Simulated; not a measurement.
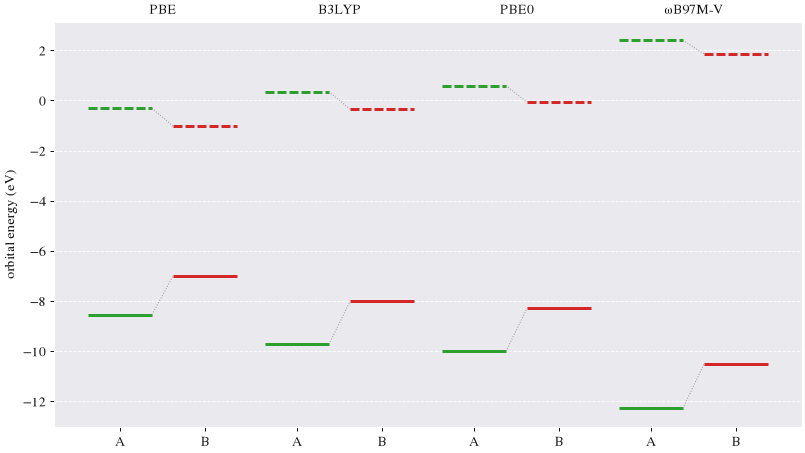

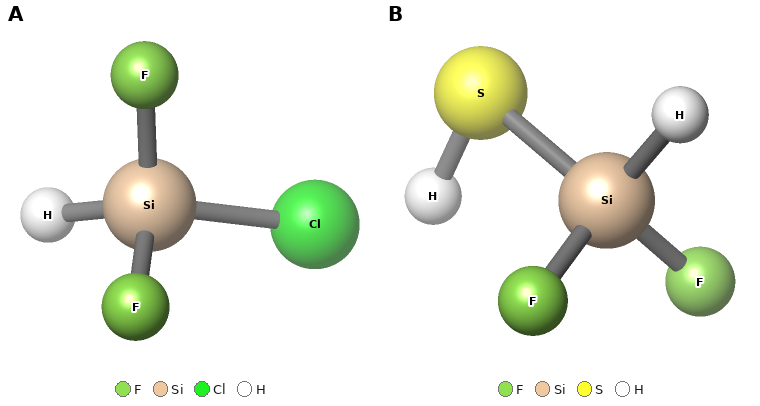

One change: A, SiHClF₂ (SMILES F[SiH](F)Cl), becomes B, SiH₂SF₂ (SMILES F[SiH](F)S). Cl on Si is replaced by SH. HOMO (solid) and LUMO (dashed) computed in def2-TZVPP at PBE0-D4/def2-TZVP geometries, both minima by their frequencies, gas phase. Empty levels above zero depend strongly on the basis.

**What does the change do to HOMO and LUMO?**

PBE: the HOMO rises by 1.56 eV, the LUMO falls by 0.72 eV, and the separation goes from 8.23 to 5.96 eV. B3LYP: the HOMO rises by 1.72 eV, the LUMO falls by 0.70 eV, and the separation goes from 10.07 to 7.66 eV. PBE0: the HOMO rises by 1.73 eV, the LUMO falls by 0.66 eV, and the separation goes from 10.60 to 8.21 eV. ωB97M-V: the HOMO rises by 1.78 eV, the LUMO falls by 0.55 eV, and the separation goes from 14.68 to 12.36 eV.

**Do the functionals agree on the effect?**

They agree on the direction for both levels; the HOMO shift lies between 1.56 and 1.78 eV and the LUMO shift between −0.72 and −0.55 eV, while the separations themselves differ by up to 6.5 eV between functionals.
